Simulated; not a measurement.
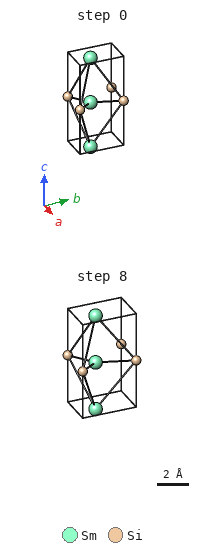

The structure of solid Sm2Si (a generated structure, set up in P-6m2) (coarse preliminary run) before (top) and after (bottom) a relaxation, at one scale.

The picture is a ball-and-stick view of the cell of the calculation, seen slightly off an axis.

Theory: DFT PBE, scalar-relativistic, plane waves, PAW; 4f electrons in the core of a trivalent norm-conserving potential. (plane-wave cutoff 690 eV; k-point mesh 6 × 6 × 4; occupations gaussian; smearing width 0.1 eV; no spin polarisation; cell and atoms relaxed; force threshold 0.04 eV/Å; at most 70 steps)

What changed between the two?

Answer. No atom moves by more than 0.005 Å relative to the cell. The drawn cell changes as follows: a = b 3.853 → 4.717 Å (+22.4 %), c 5.980 → 6.288 Å (+5.1 %); the volume changes by +57.6 %. Some distances before and after: Si–Sm 2.224 → 2.723 Å, Si–Sm 3.727 → 4.159 Å, Sm–Sm 2.990 → 3.144 Å. The space group stays P-6m2 (No. 187). After 6 accepted moves (8 points after the start) the energy has fallen by 1164 meV per atom. All forces vanish by symmetry, so only the cell relaxes. The pressure goes from 29.30 to 0.29 GPa. At 2 points the geometry stayed and the basis and grid were re-selected for the new cell (energy shift of 36.3 meV per atom at most each time). The run took 63 s on 1 thread of Arm Neoverse V1, on a shared host, peak memory 0.38 GiB.
